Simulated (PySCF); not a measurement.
## Electronic structure of C₂H₇AlFN in real space

```yaml
atoms:
  - { symbol: C, position_ang: [-0.8544, -1.0878, -0.0073] }
  - { symbol: N, position_ang: [0.0556, 0.0409, -0.0027] }
  - { symbol: C, position_ang: [-0.6245, 1.3230, 0.0394] }
  - { symbol: Al, position_ang: [1.8181, -0.2788, -0.0466] }
  - { symbol: F, position_ang: [2.9682, 0.8997, -0.0501] }
  - { symbol: H, position_ang: [-1.5159, -1.0614, -0.8803] }
  - { symbol: H, position_ang: [-0.2657, -2.0066, -0.0409] }
  - { symbol: H, position_ang: [-1.4763, -1.1018, 0.8946] }
  - { symbol: H, position_ang: [-1.2760, 1.4528, -0.8329] }
  - { symbol: H, position_ang: [-1.2401, 1.4133, 0.9419] }
  - { symbol: H, position_ang: [0.1202, 2.1205, 0.0430] }
  - { symbol: H, position_ang: [2.2919, -1.7145, -0.0842] }
```

Geometry: GFN2-xTB.

These are results of PBE0/pcSseg-1, SCF density, gas phase, non-relativistic in PySCF, not measurements.

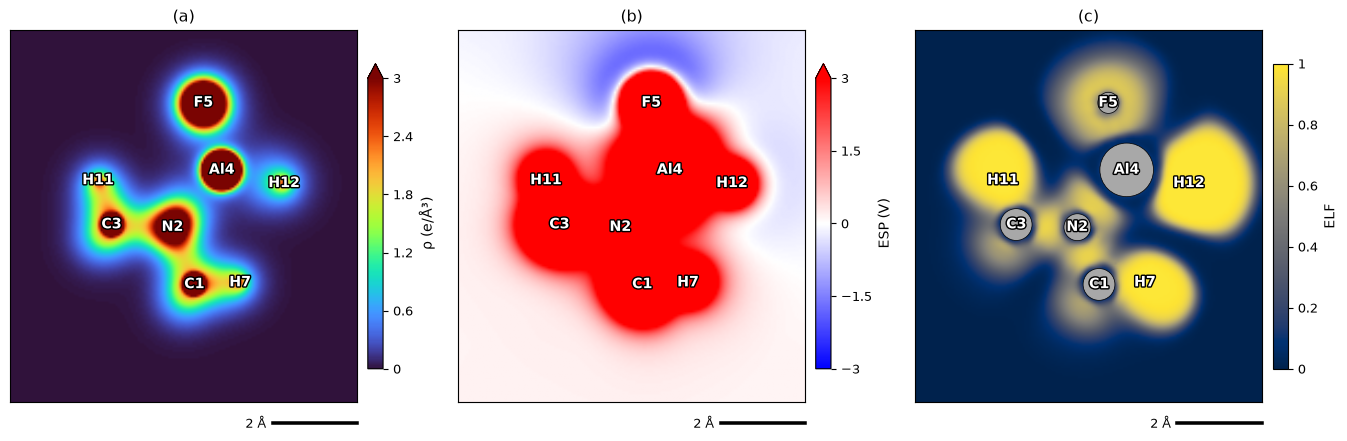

Figure 1. (a) electron density; (b) electrostatic potential; (c) ELF on the plane of atoms N2, Al4 and H12. Grey discs cover the atomic cores in the ELF map.

What does the map show?

Atoms in the plane: C, N, Al, F and H. C–N (1.45 Å): ρ is about 1.9 e/Å³ halfway; the ELF peaks at about 0.90 between the atoms, as expected for a covalent bond. Al–F (1.65 Å): ρ at the midpoint is about 0.86 e/Å³; the ELF peaks at about 0.85 in the valence shell of F, 0.5 Å from its nucleus, and is about 0.30 at the midpoint. Al–N (1.79 Å): the density is about 0.81 e/Å³ at the midpoint; the ELF peaks at about 0.90 in the valence shell of N, 0.6 Å from its nucleus, and is about 0.65 at the midpoint. C–H (1.09 Å): the density is about 2 e/Å³ at the midpoint; the ELF climbs to about 1 towards the hydrogen, as it does in any bond to H: an ordinary covalent bond to hydrogen. Al–H (1.51 Å): ρ at the midpoint is about 0.62 e/Å³; the ELF climbs to about 1 towards the hydrogen. The ELF also peaks beside F5, away from the bonds: lone-pair regions. In this plane, outside the dense part of the molecule, the potential is most negative (−1.7 V) near F5.

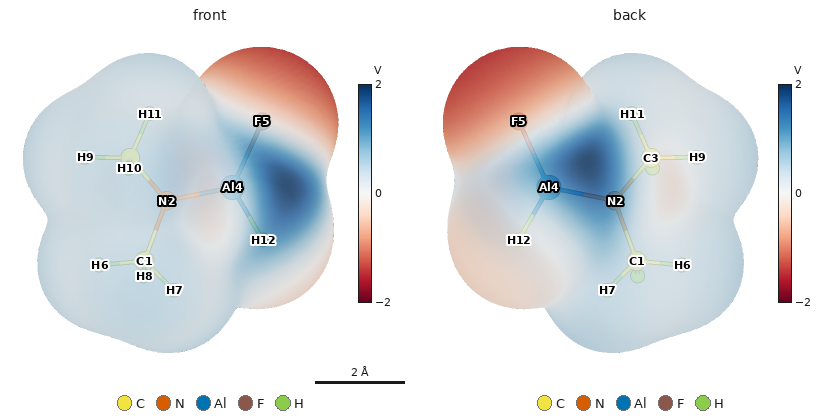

Figure 2. The electrostatic potential painted on the density surface at 0.001 e/bohr³, seen from the front and from behind; the colour scale runs from red (negative) to blue (positive).

Describe the electrostatic potential map.

The most negative region (about −1.4 V) lies over F5, the most positive (about +1.9 V) over Al4.

What dipole moment does the calculation give?

Its dipole moment is 2.15 D.

Time and hardware: the PBE0/pcSseg-1 NMR shielding run behind this (12 atoms in its input) needed 12 s of wall time on one thread of Intel Xeon Platinum 8488C, with a peak memory of 0.6 GiB. The host was shared with other jobs, which can slow a run.
